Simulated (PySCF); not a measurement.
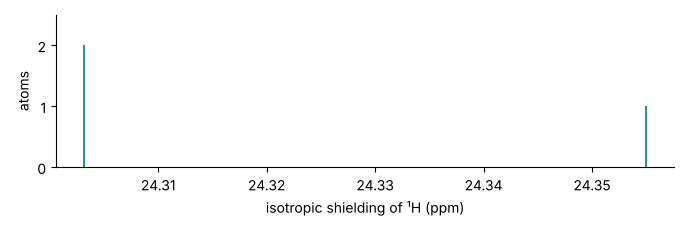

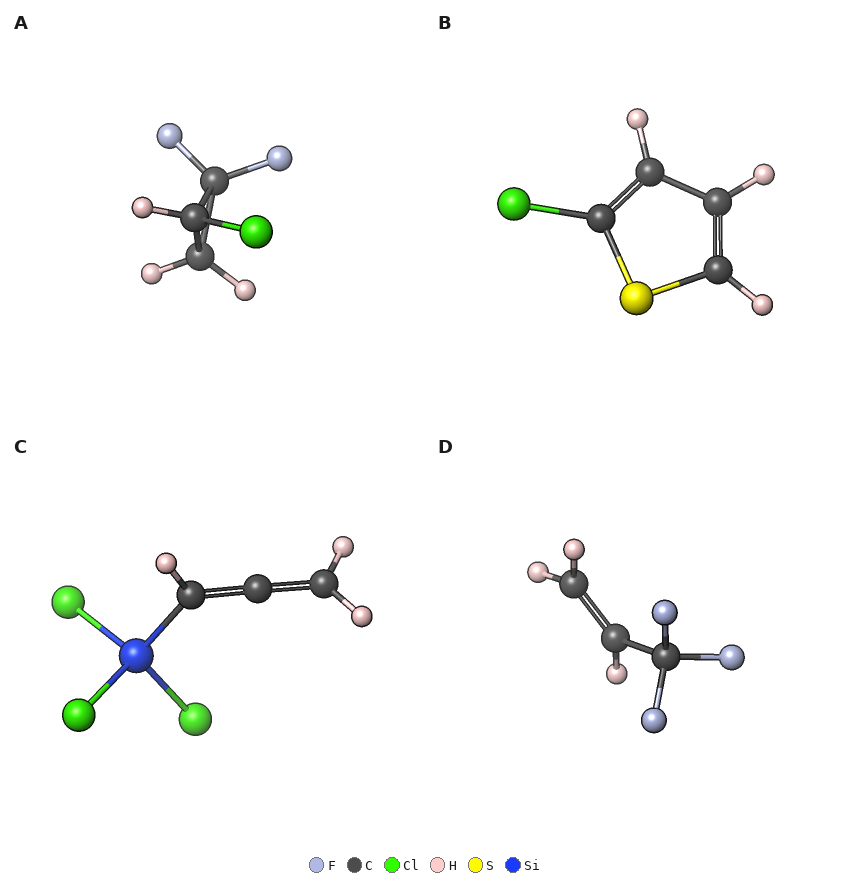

The sticks are computed shieldings of one of the molecules, for one fixed geometry (PBE0-D3(BJ)/def2-SVP) with near-equal lines merged to their mean. Low shielding means a high chemical shift. Method: GIAO PBE0/pcSseg-1 NMR shielding, non-relativistic, gas phase (PySCF 2.14.0).

**Which molecule gives this pattern?**

B, `Clc1cccs1`. Its 3 H atoms give lines at 24.30 (2 atoms), 24.36 ppm.

Cost: 4 timed runs behind this (PBE0/pcSseg-1 NMR shielding; inputs of 9 to 10 atoms) needed 8.5 to 13 s of wall time each, on one thread (processor not recorded).
